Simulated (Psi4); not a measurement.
# BPH6 (B(PH3)H3): a chain of runs

We compute a geometry optimisation (singlet BPH6, PBEh-3c/def2-mSVP), then the energy (doublet [BPH6]+, UPBEh-3c/def2-mSVP), then a structure relaxation (doublet [BPH6]+, UPBEh-3c/def2-mSVP), then a single-point energy (singlet BPH6, PBEh-3c/def2-mSVP) of BH6P. 

The calculation is run with Psi4 1.11.

## 1. The system as given

BPH6: 8 atoms, total charge 0, spin state singlet. As SMILES, `[H]B([H])([H])<-P`. Geometry: relaxed at GFN2-xTB. The run starts from this shape.

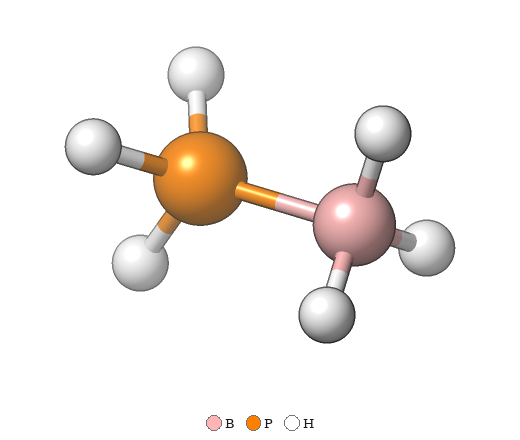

Viewed from a chosen angle; boron pink, phosphorus orange, hydrogen white.

## 2. A structure relaxation at PBEh-3c/def2-mSVP (density fitting) (run 1)

Contents of input.inp:

```
memory 1.6 GB

molecule molecule1 {
  0 1
  B     -0.004140     0.009780    -1.104760
  P      0.000940    -0.006010     0.801710
  H      0.666740     0.979640     1.514180
  H      0.533980    -1.081780     1.495680
  H     -1.183970     0.064230     1.517500
  H      1.146420    -0.047370    -1.409760
  H     -0.529480     1.037440    -1.400820
  H     -0.630480    -0.955930    -1.413720
  units angstrom
  symmetry c1
}


e_tot, wfn = opt("pbeh-3c", return_wfn=True)
```

Run with:

```bash
$ psi4 -i input.inp -o input.out -n 1
```

input.out:

```text
Psi4 1.11 release

gradient() will perform analytic gradient computation.

   => Loading Basis Set <=

    Name: DEF2-MSVP
    Role: ORBITAL
    Keyword: BASIS

   => PBEH3C: Empirical Dispersion <=

        s6 =       1.000000
        s8 =       0.000000
        a1 =       0.486000
        a2 =       4.500000

         ---------------------------------------------------------
                                   SCF
                              RKS Reference
                        1 Threads,   1525 MiB Core
         ---------------------------------------------------------

  ==> Geometry <==

    Molecular point group: c1
    Full point group: C1

    Geometry (in Angstrom), charge = 0, multiplicity = 1:

       Center              X                  Y                   Z               Mass
    ------------   -----------------  -----------------  -----------------  -----------------
         B           -0.003864587451     0.011493112086    -1.374898689467    11.009305360000
         P            0.001215412549    -0.004296887914     0.531571310533    30.973761998420
         H            0.667015412549     0.981353112086     1.244041310533     1.007825032230
[... 4 lines of this table left out ...]
         H           -0.630204587451    -0.954216887914    -1.683858689467     1.007825032230

  Running in c1 symmetry.

  Rotational constants: A =      2.02765  B =      0.35960  C =      0.35957 [cm^-1]
  Rotational constants: A =  60787.49769  B =  10780.50460  C =  10779.73256 [MHz]
  Nuclear repulsion =   59.968741288132449

  Charge       = 0
  Multiplicity = 1
  Electrons    = 26
  Nalpha       = 13
  Nbeta        = 13

  ==> Algorithm <==

  SCF Algorithm Type is DF.
  DIIS enabled.
  MOM disabled.
  Fractional occupation disabled.
  Guess Type is SAD.
  Energy threshold   = 1.00e-08
  Density threshold  = 1.00e-08
  Integral threshold = 1.00e-12

  ==> Primary Basis <==

  Basis Set: DEF2-MSVP
    Blend: DEF2-MSVP
    Number of shells: 27
    Number of basis functions: 45
    Number of Cartesian functions: 47
    Spherical Harmonics?: true
    Max angular momentum: 2

  ==> DFT Potential <==

   => LibXC <=

    Version 7.1.2

   => Composite Functional: PBEH3C <=

    PBE Hybrid based 3C composite method with a small basis set, gCP and D3(BJ)

    Deriv               =              1
    GGA                 =           TRUE
    Meta                =          FALSE

    Exchange Hybrid     =           TRUE
    MP2 Hybrid          =          FALSE

   => Exchange Functionals <=

    0.5800     XC_GGA_X_PBE

   => Exact (HF) Exchange <=

    0.4200               HF

   => Correlation Functionals <=

    1.0000     XC_GGA_C_PBE

   => LibXC Density Thresholds  <==

    XC_GGA_C_PBE:  1.00E-12
    XC_GGA_X_PBE:  1.00E-15

   => Molecular Quadrature <=

    Radial Scheme          =       TREUTLER
    Pruning Scheme         =           NONE
    Nuclear Scheme         =       TREUTLER

    Blocking Scheme        =         OCTREE
    BS radius alpha        =              1
    Pruning alpha          =              1
    Radial Points          =             75
    Spherical Points       =            302
    Total Points           =         173163
    Total Blocks           =           1356
    Max Points             =            256
    Max Functions          =             45
    Weights Tolerance      =       1.00E-15

   => Loading Basis Set <=

    Name: (DEF2-MSVP AUX)
    Role: JKFIT
    Keyword: DF_BASIS_SCF

  ==> Integral Setup <==

  DFHelper Memory: AOs need 0.006 GiB; user supplied 0.916 GiB.
  SCF_SUBTYPE=INCORE selected. In-core MEM_DF algorithm will be used.
  Using in-core AOs.

  ==> MemDFJK: Density-Fitted J/K Matrices <==

    J tasked:                   Yes
    K tasked:                   Yes
    wK tasked:                   No
    Memory [MiB]:               938
    Algorithm:                 Core
    Schwarz Cutoff:           1E-12
    Mask sparsity (%):       0.1975
    Fitting Condition:        1E-10

   => Auxiliary Basis Set <=

  Basis Set: (DEF2-MSVP AUX)
    Blend: DEF2-UNIVERSAL-JKFIT
    Number of shells: 99
    Number of basis functions: 311
    Number of Cartesian functions: 364
    Spherical Harmonics?: true
    Max angular momentum: 4

  Cached 100.0% of DFT collocation blocks in 0.201 [GiB].

  Minimum eigenvalue in the overlap matrix is 5.6111520053E-03.
  Reciprocal condition number of the overlap matrix is 1.2512502647E-03.
    Using symmetric orthogonalization.

  ==> Pre-Iterations <==

  SCF Guess: Superposition of Atomic Densities via on-the-fly atomic UHF (no occupation information).

   -------------------------
    Irrep   Nso     Nmo
   -------------------------
     A         45      45
   -------------------------
    Total      45      45
   -------------------------

  ==> Iterations <==

                           Total Energy        Delta E     RMS |[F,P]|

   @DF-RKS iter SAD:  -368.92801080633808   -3.68928e+02   0.00000e+00
[... 3 lines left out ...]
   @DF-RKS iter   4:  -369.31007295101580   -1.22991e-04   7.91114e-05 DIIS
[... 3 lines left out ...]
   @DF-RKS iter   8:  -369.31008263005765   -3.12980e-10   3.58431e-08 DIIS
[... 33 lines left out ...]
  @DF-RKS Final Energy:  -369.31008263006061
[... 6 lines left out ...]
    DFT Exchange-Correlation Energy =     -17.1751246222664413
[... 17 lines left out ...]
 Dipole X            :         -0.0027018            0.0071256            0.0044238
[... 123 lines left out ...]
	                                 ==> Convergence Check <==
[... 89 lines left out ...]
    Weights Tolerance      =       1.00E-15
[... 43 lines left out ...]
   @DF-RKS iter   2:  -369.31171548971980   -1.93991e-05   9.80510e-05 DIIS
[... 3 lines left out ...]
   @DF-RKS iter   6:  -369.31172842864800   -3.82556e-10   4.75858e-08 DIIS
[... 14 lines left out ...]
  @DF-RKS Final Energy:  -369.31172842865351
[... 6 lines left out ...]
    DFT Exchange-Correlation Energy =     -17.1552874406333977
[... 17 lines left out ...]
 Dipole X            :          0.0022838            0.0033231            0.0056068
[... 92 lines left out ...]
	                                 ==> Convergence Check <==
[... 78 lines left out ...]
    Weights Tolerance      =       1.00E-15
[... 23 lines left out ...]
   @DF-RKS iter   2:  -369.31184726080056   -4.86828e-06   4.03124e-05 DIIS
[... 3 lines left out ...]
   @DF-RKS iter   6:  -369.31184963824052   -3.97904e-11   4.62767e-08 DIIS
[... 14 lines left out ...]
  @DF-RKS Final Energy:  -369.31184963824421
[... 6 lines left out ...]
    DFT Exchange-Correlation Energy =     -17.1548569654251644
[... 17 lines left out ...]
 Dipole X            :          0.0044001            0.0014990            0.0058990
[... 92 lines left out ...]
	                                 ==> Convergence Check <==
[... 78 lines left out ...]
    Weights Tolerance      =       1.00E-15
[... 23 lines left out ...]
   @DF-RKS iter   2:  -369.31185636985691   -3.13086e-07   6.54000e-06 DIIS
[... 3 lines left out ...]
   @DF-RKS iter   6:  -369.31185642984582   -5.28644e-12   2.01131e-08 DIIS
[... 14 lines left out ...]
  @DF-RKS Final Energy:  -369.31185642984656
[... 6 lines left out ...]
    DFT Exchange-Correlation Energy =     -17.1552779291106106
[... 17 lines left out ...]
 Dipole X            :          0.0054452            0.0004934            0.0059385
[... 92 lines left out ...]
	                                 ==> Convergence Check <==
[... 78 lines left out ...]
    Weights Tolerance      =       1.00E-15
[... 23 lines left out ...]
   @DF-RKS iter   2:  -369.31185765143118   -2.61313e-08   2.96885e-06 DIIS
[... 3 lines left out ...]
   @DF-RKS iter   6:  -369.31185766411579   -6.82121e-13   2.63994e-09 DIIS
[... 17 lines left out ...]
    Nuclear Repulsion Energy =             59.1675617670381655
[... 3 lines left out ...]
    Empirical Dispersion Energy =           0.0037784122556403
[... 17 lines left out ...]
 Dipole Y            :         -0.0176065            0.0034412           -0.0141653
[... 93 lines left out ...]
	Measures of convergence in internal coordinates in au.
[... 96 lines left out ...]
                           Total Energy        Delta E     RMS |[F,P]|
[... 4 lines left out ...]
   @DF-RKS iter   3:  -369.31185727883172   -7.92119e-09   2.07125e-07 DIIS
[... 3 lines left out ...]
  Energy and wave function converged.
[... 17 lines left out ...]
    Virtual:

      14A      0.052120    15A      0.052132    16A      0.108841
      17A      0.129252    18A      0.201789    19A      0.201803
      20A      0.249423    21A      0.339002    22A      0.379740
[... 7 lines of this table left out ...]
      44A      2.247013    45A      9.140792

    Final Occupation by Irrep:
              A
    DOCC [    13 ]
    NA   [    13 ]
    NB   [    13 ]

  @DF-RKS Final Energy:  -369.31185727894484

   => Energetics <=

    Nuclear Repulsion Energy =             59.1582926456821738
    One-Electron Energy =                -625.2355868220608954
    Two-Electron Energy =                 213.9167717102299378
    DFT Exchange-Correlation Energy =     -17.1551120083292403
    Empirical Dispersion Energy =           0.0037771955331564
    VV10 Nonlocal Energy =                  0.0000000000000000
    Total Energy =                       -369.3118572789448990

Computation Completed

Properties will be evaluated at   0.000000,   0.000000,   0.000000 [a0]

Properties computed using the SCF density matrix

 Multipole Moments:

 ------------------------------------------------------------------------------------
     Multipole            Electronic (a.u.)      Nuclear  (a.u.)        Total (a.u.)
 ------------------------------------------------------------------------------------

 L = 1.  Multiply by 2.5417464519 to convert [e a0] to [Debye]
 Dipole X            :          0.0070651           -0.0010323            0.0060328
 Dipole Y            :         -0.0181323            0.0039416           -0.0141907
 Dipole Z            :          2.2790640           -0.5453176            1.7337464
 Magnitude           :                                                    1.7338149

 ------------------------------------------------------------------------------------

	total time  =          2 seconds =       0.03 minutes

         ------------------------------------------------------------
                                   SCF GRAD
         ------------------------------------------------------------

  ==> Geometry <==

    Molecular point group: c1
    Full point group: C1

    Geometry (in Angstrom), charge = 0, multiplicity = 1:

       Center              X                  Y                   Z               Mass
    ------------   -----------------  -----------------  -----------------  -----------------
         B           -0.004892382117     0.011452325868    -1.396551740026    11.009305360000
         P            0.001876778570    -0.004444554714     0.544165170827    30.973761998420
         H            0.683676784131     1.023433440169     1.211826249982     1.007825032230
[... 4 lines of this table left out ...]
         H           -0.647107970462    -0.961552653472    -1.700950706801     1.007825032230

  Nuclear repulsion =   59.158292645682174

   => Molecular Quadrature <=

    Radial Scheme          =       TREUTLER
    Pruning Scheme         =           NONE
    Nuclear Scheme         =       TREUTLER

    Blocking Scheme        =         OCTREE
    BS radius alpha        =              1
    Pruning alpha          =              1
    Radial Points          =             75
    Spherical Points       =            302
    Total Points           =         173293
    Total Blocks           =           1349
    Max Points             =            256
    Max Functions          =             45
    Weights Tolerance      =       1.00E-15

  -Total Gradient:
     Atom            X                  Y                   Z
    ------   -----------------  -----------------  -----------------
       1       -0.000009222095     0.000006880409    -0.000000857786
       2       -0.000003041824    -0.000000130084     0.000001351203
       3       -0.000001335908     0.000000177724     0.000000188476
[... 4 lines of this table left out ...]
       8        0.000006766169     0.000003177972     0.000000901684

	total time  =          0 seconds =       0.00 minutes

    			-----------------------------------------

    			 OPTKING 3.0: for geometry optimizations

    			        with contributions from

    			-----------------------------------------

	                            ===> Fragment 1 <==

	 Z (Atomic Numbers)          Masses                          Geom
	       5.000000            11.009305         -0.00924526  0.02164176 -2.63910031
	      15.000000            30.973762          0.00354660 -0.00839899  1.02832314
	       1.000000             1.007825          1.29196188  1.93400891  2.29001972
[... 4 lines of this table left out ...]
	       1.000000             1.007825         -1.22285684 -1.81707117 -3.21433099

	 - Coordinate -           - BOHR/RAD -       - ANG/DEG -
	 R(1,2)           =         3.667569           1.940794
	 R(1,6)           =         2.277016           1.204945
	 R(1,7)           =         2.276936           1.204902
[... 24 lines of this table left out ...]
	 D(5,2,1,8)       =        -1.047152         -59.997397

	        --- Internal Coordinate Step in ANG or DEG, aJ/ANG or AJ/DEG ---
	-------------------------------------------------------------------------------
	           Coordinate      Previous         Force          Change          New
	           ----------      --------        ------          ------        ------
	               R(1,2)       1.94079       -0.00001        0.00002       1.94082
	               R(1,6)       1.20495        0.00004        0.00001       1.20495
	               R(1,7)       1.20490        0.00006        0.00002       1.20492
[... 24 lines of this table left out ...]
	           D(5,2,1,8)     -59.99740        0.00000       -0.00246     -59.99986
	-------------------------------------------------------------------------------

	                                 ==> Convergence Check <==

	Measures of convergence in internal coordinates in au.

	Criteria marked as inactive (o), active & met (*), and active & unmet ( ).

	----------------------------------------------------------------------------------------------
	   Step    Total Energy     Delta E     Max Force     RMS Force      Max Disp      RMS Disp
	----------------------------------------------------------------------------------------------
	  Convergence Criteria     1.00e-06 *    3.00e-04 *             o    1.20e-03 *             o
	----------------------------------------------------------------------------------------------
	     6    -369.31185728    3.85e-07 *    1.41e-05 *    5.35e-06 o    1.33e-04 *    6.77e-05 o  ~
	----------------------------------------------------------------------------------------------

Next Geometry in Ang
	Fragment 1 (Ang)

	    B  -0.0048612948   0.0114298163  -1.3965770512
	    P   0.0019229214  -0.0044689724   0.5441632201
	    H   0.6837065469   1.0234153864   1.2118372460
[... 4 lines of this table left out ...]
	    H  -0.6471075698  -0.9615821512  -1.7009418324

    Final optimized geometry and variables:
    Molecular point group: c1
    Full point group: C1

    Geometry (in Angstrom), charge = 0, multiplicity = 1:

    B           -0.004892382117     0.011452325868    -1.396551740026
    P            0.001876778570    -0.004444554714     0.544165170827
    H            0.683676784131     1.023433440169     1.211826249982
[... 4 lines of this table left out ...]
    H           -0.647107970462    -0.961552653472    -1.700950706801

    Psi4 run time: 0:00:22.27

[set-up sections that repeat, and orbital energies of the middle runs, are left out above]
```

On the terminal:

```text
Optimizer: Optimization complete!
```

Run time: 24 s. Hardware: 1 thread of AMD EPYC 7B13 (Zen 3), shared host; peak memory 0.47 GiB.

Steps, from the record of the run:

```tsv
step	energy from the first frame kept (eV)	largest force (eV/Å)
0	0.0000	0.5379
1	-0.0448	0.4314
2	-0.0481	0.0989
3	-0.0483	0.0242
4	-0.0483	0.0087
5	-0.0483	0.0006
```

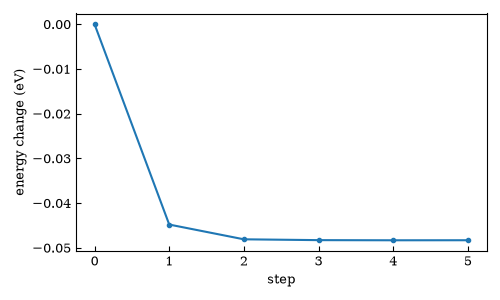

Energy along the run.

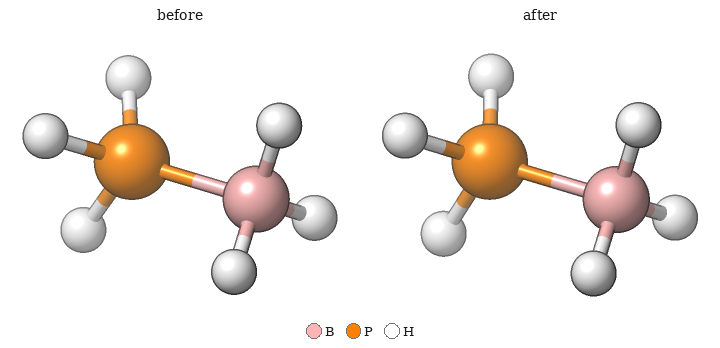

Before and after, at one scale.

After the run. Bond lengths: B1–P2 1.941 Å, P2–H3 1.403 Å, P2–H4 1.403 Å, P2–H5 1.403 Å, B1–H6 1.205 Å, B1–H7 1.205 Å, B1–H8 1.205 Å. Some angles: B1–P2–H3 118.1°, B1–P2–H4 118.1°, B1–P2–H5 118.2°, P2–B1–H6 104.3°, P2–B1–H7 104.4°, P2–B1–H8 104.4°, H3–P2–H4 99.6°, H3–P2–H5 99.6°, H4–P2–H5 99.6°, H6–B1–H7 114.1°.

## 3. The doublet cation: a single-point energy at UPBEh-3c/def2-mSVP (density fitting) (run 2)

Contents of job.dat:

```
memory 1.6 GB

molecule system {
  1 2
  B     -0.005168     0.009739    -1.126413
  P      0.001601    -0.006158     0.814304
  H      0.683401     1.021720     1.481965
  H      0.559390    -1.116663     1.464524
  H     -1.230486     0.059870     1.481209
  H      1.159254    -0.055638    -1.429300
  H     -0.530064     1.055190    -1.415042
  H     -0.647383    -0.963266    -1.430812
}

set {
  reference uks
}

energy_value, wavefunction = energy("pbeh-3c", return_wfn=True)
```

Run with:

```bash
$ psi4 -n 1 job.dat job.out
```

job.out, cut to the lines that bear on the results:

```text
[...]
  Running in c1 symmetry.
[...]
  Nuclear repulsion =   59.158290012334071
[...]
  Multiplicity = 2
[...]
  Nalpha       = 13
  Nbeta        = 12
[...]
    Number of basis functions: 45
[...]
   @DF-UKS iter   1:  -368.78244522460807    8.63877e-02   7.36421e-03 DIIS/ADIIS
[...]
   @DF-UKS iter  19:  -368.89955667180590   -1.91400e-08   5.86673e-07 DIIS
[...]
   @S^2 Observed:                7.575501887E-01
[...]
    Orbital Energies [Eh]
    ---------------------
    Alpha Occupied:
       1A    -78.004810     2A     -7.207882     3A     -7.088505
       4A     -5.179287     5A     -5.178929     6A     -5.177208
       7A     -1.009026     8A     -0.870695     9A     -0.727860
      10A     -0.708833    11A     -0.679600    12A     -0.638902
      13A     -0.633084
    Alpha Virtual:
      14A     -0.166118    15A     -0.157424    16A     -0.120936
      17A     -0.076111    18A     -0.037804    19A     -0.033291
      20A      0.003583    21A      0.087604    22A      0.097314
      23A      0.115648    24A      0.212530    25A      0.283041
[...]
  @DF-UKS Final Energy:  -368.89955667180590
   => Energetics <=
    Nuclear Repulsion Energy =             59.1582900123340707
    One-Electron Energy =                -618.8517553224704670
    Two-Electron Energy =                 207.7439329018626779
    DFT Exchange-Correlation Energy =     -16.9538014591070905
    Empirical Dispersion Energy =           0.0037771955748825
    VV10 Nonlocal Energy =                  0.0000000000000000
    Total Energy =                       -368.8995566718059536
[...]
 Multipole Moments:
 ------------------------------------------------------------------------------------
     Multipole            Electronic (a.u.)      Nuclear  (a.u.)        Total (a.u.)
 ------------------------------------------------------------------------------------
 L = 1.  Multiply by 2.5417464519 to convert [e a0] to [Debye]
 Dipole X            :          0.1919944           -0.0010302            0.1909642
 Dipole Y            :         -0.0151368            0.0039424           -0.0111944
 Dipole Z            :          0.4775891           -0.5453179           -0.0677288
 Magnitude           :                                                    0.2029281
[...]
```

Run time: 12 s. Hardware: 1 thread of AMD EPYC 7B13 (Zen 3), shared host; peak memory 0.42 GiB.

[end of part 1 of 2]
